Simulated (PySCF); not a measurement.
**Geometry relaxation of C5H7N2 (charge +1)**

- system: C5H7N2, charge +1, SMILES [NH2+]=C1C=CCC=N1
- method: PBE0-D3(BJ)/def2-SVP geometry optimisation, gas phase (PySCF 2.14.0)

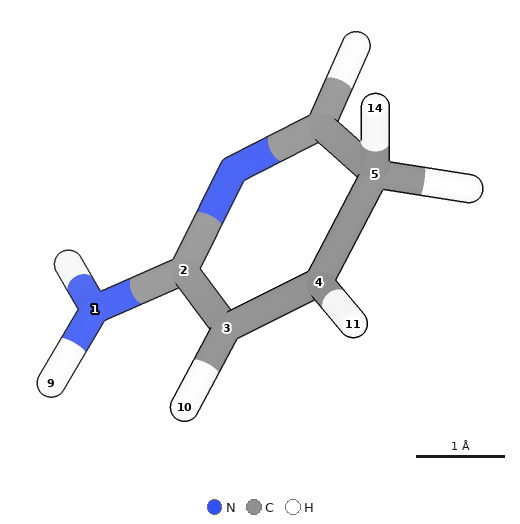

Fig. 1: The starting structure (stick view, seen at a tilt; atoms are numbered from 1 in the order of the input). Bond lengths as drawn: C–C 1.35 to 1.48 Å, C–H 1.08 to 1.10 Å, C–N 1.28 to 1.37 Å and H–N 1.01 Å.

Input file:
```
{"job": {"xc": "PBE0", "basis": "def2-SVP", "d3": "d3bj", "grid": 1, "kind": "geom"}, "charge": 1, "multiplicity": 1}
N      2.231275    -0.489639    -0.051944
C      0.944732    -0.257966     0.012875
C      0.395373     1.066372     0.013355
C     -0.941657     1.221216     0.084606
C     -1.840370     0.053802     0.159522
C     -1.122095    -1.234220     0.147131
N      0.148097    -1.364569     0.080944
H      2.553184    -1.450565    -0.047949
H      2.913057     0.254394    -0.107249
H      1.064572     1.910662    -0.041794
H     -1.387122     2.205467     0.087091
H     -2.571893     0.077134    -0.661142
H     -1.694906    -2.152792     0.198415
H     -2.477287     0.113506     1.054163
```

The first line tells a small driver script what to run in PySCF; the rest is the geometry in Å.

Command:
```bash
OMP_NUM_THREADS=1 python <driver script> task.json out
```

Log:
```
step   0  E = -303.42922735  max force = 0.011437
step   1  E = -303.43032356  max force = 0.002634
step   2  E = -303.43034397  max force = 0.000355
step   3  E = -303.43034387  max force = 0.000110
optimisation converged
```

Trajectory as extended XYZ (Å, eV, eV/Å), 4 frames, from step=0 to step=3:
```
14
Properties=species:S:1:pos:R:3:forces:R:3 step=0 energy=-8256.72984
N     2.2313   -0.4896   -0.0519   -0.2269   0.1065   0.0073
C     0.9447   -0.2580    0.0129   -0.2261  -0.0058   0.0137
C     0.3954    1.0664    0.0134   -0.0256   0.0700   0.0030
C    -0.9417    1.2212    0.0846    0.0744  -0.4169  -0.0015
C    -1.8404    0.0538    0.1595    0.4528   0.1038  -0.0238
C    -1.1221   -1.2342    0.1471   -0.0094   0.3594   0.0021
N     0.1481   -1.3646    0.0809    0.4716  -0.5881  -0.0141
H     2.5532   -1.4506   -0.0479    0.0504  -0.2377   0.0018
H     2.9131    0.2544   -0.1072    0.1311   0.1614  -0.0093
H     1.0646    1.9107   -0.0418    0.2545   0.4476  -0.0260
H    -1.3871    2.2055    0.0871   -0.1333   0.4815  -0.0010
H    -2.5719    0.0771   -0.6611   -0.2432  -0.0288  -0.2271
H    -1.6949   -2.1528    0.1984   -0.3594  -0.4344   0.0268
H    -2.4773    0.1135    1.0542   -0.2110  -0.0185   0.2481
14
Properties=species:S:1:pos:R:3:forces:R:3 step=1 energy=-8256.75966
N     2.2224   -0.4848   -0.0606    0.0268  -0.0293   0.0013
C     0.9344   -0.2614    0.0114    0.1354   0.0165  -0.0093
C     0.4012    1.0777    0.0120   -0.0309   0.0036   0.0004
C    -0.9373    1.2262    0.0853   -0.0010   0.1043  -0.0009
C    -1.8249    0.0513    0.1633   -0.1236   0.0012   0.0090
C    -1.1170   -1.2456    0.1540   -0.0133  -0.0587  -0.0027
N     0.1583   -1.3905    0.0839   -0.0632  -0.0175   0.0053
H     2.5475   -1.4511   -0.0580   -0.0051   0.0362   0.0001
H     2.9041    0.2658   -0.1182   -0.0189  -0.0160  -0.0005
H     1.0761    1.9350   -0.0465   -0.0090  -0.0250   0.0000
H    -1.3849    2.2259    0.0877    0.0147  -0.0567   0.0002
H    -2.5714    0.0630   -0.6598    0.0271  -0.0037   0.0309
H    -1.7191   -2.1653    0.2101    0.0380   0.0472  -0.0010
H    -2.4742    0.1033    1.0635    0.0230  -0.0023  -0.0328
14
Properties=species:S:1:pos:R:3:forces:R:3 step=2 energy=-8256.76022
N     2.2239   -0.4897   -0.0634    0.0062   0.0020  -0.0013
C     0.9369   -0.2638    0.0089   -0.0182  -0.0037   0.0026
C     0.4019    1.0754    0.0078    0.0141   0.0100  -0.0007
C    -0.9360    1.2283    0.0848   -0.0080   0.0003   0.0006
C    -1.8279    0.0551    0.1670   -0.0005  -0.0009  -0.0030
C    -1.1195   -1.2428    0.1569   -0.0071  -0.0055   0.0024
N     0.1551   -1.3905    0.0846    0.0098   0.0042  -0.0013
H     2.5487   -1.4553   -0.0588   -0.0003   0.0002  -0.0001
H     2.9053    0.2604   -0.1240   -0.0011  -0.0038   0.0000
H     1.0780    1.9310   -0.0536   -0.0041  -0.0071  -0.0011
H    -1.3812    2.2274    0.0873    0.0037  -0.0027  -0.0008
H    -2.5744    0.0660   -0.6543    0.0003   0.0010   0.0016
H    -1.7209   -2.1610    0.2150    0.0041   0.0060   0.0010
H    -2.4737    0.1090    1.0680    0.0012   0.0002   0.0000
14
Properties=species:S:1:pos:R:3:forces:R:3 step=3 energy=-8256.76022
N     2.2226   -0.4938   -0.0699   -0.0019   0.0015   0.0014
C     0.9362   -0.2655    0.0071   -0.0035   0.0001   0.0001
C     0.4037    1.0747    0.0059   -0.0012  -0.0021  -0.0003
C    -0.9340    1.2297    0.0851    0.0004  -0.0045   0.0007
C    -1.8276    0.0580    0.1709    0.0057  -0.0009   0.0006
C    -1.1212   -1.2411    0.1625    0.0024   0.0037  -0.0027
N     0.1531   -1.3906    0.0873   -0.0002  -0.0004   0.0003
H     2.5456   -1.4600   -0.0654   -0.0002  -0.0020   0.0005
H     2.9053    0.2547   -0.1336    0.0015   0.0012  -0.0014
H     1.0809    1.9289   -0.0582    0.0019   0.0014  -0.0015
H    -1.3774    2.2294    0.0866    0.0000   0.0027  -0.0004
H    -2.5755    0.0688   -0.6491   -0.0018  -0.0004  -0.0010
H    -1.7235   -2.1581    0.2243   -0.0026  -0.0019   0.0020
H    -2.4717    0.1144    1.0728   -0.0006   0.0017   0.0018
```

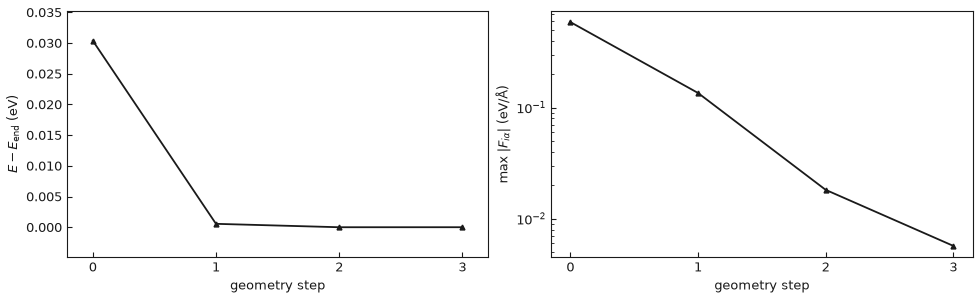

Fig. 2: Progress of the relaxation, step by step (steps are counted from 0).

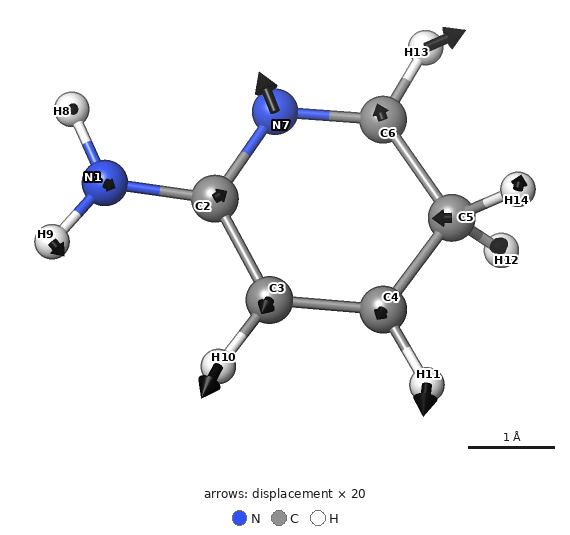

Fig. 3: The starting structure with the displacements as black arrows, magnified 20 times (ball-and-stick view, seen at a tilt). The two geometries are laid on each other by the best rigid fit. After 3 geometry steps the energy has fallen by 0.030 eV. The largest force component goes from 0.59 to 0.0057 eV/Å. The largest moves after the best rigid fit, 0.027 Å, are those of N7 and H13. By element the largest moves are N 0.027 Å, H 0.027 Å, C 0.012 Å. Among the contacts that change: C6–H13 1.084 → 1.099 Å, C3–H10 1.079 → 1.092 Å, C5–H12 1.100 → 1.110 Å, C2–C3 1.434 → 1.442 Å. (Atoms are counted from 1 in the order of the input.)

Summary:

```csv
quantity,value
outcome,converged
total energy,−303.430344 hartree
point group,Cs
hardware,"1 CPU thread, shared host"
wall time,22 s
peak memory,0.54 GiB
```

Hardware: one thread of Arm Neoverse V2. The machine was shared with other jobs.
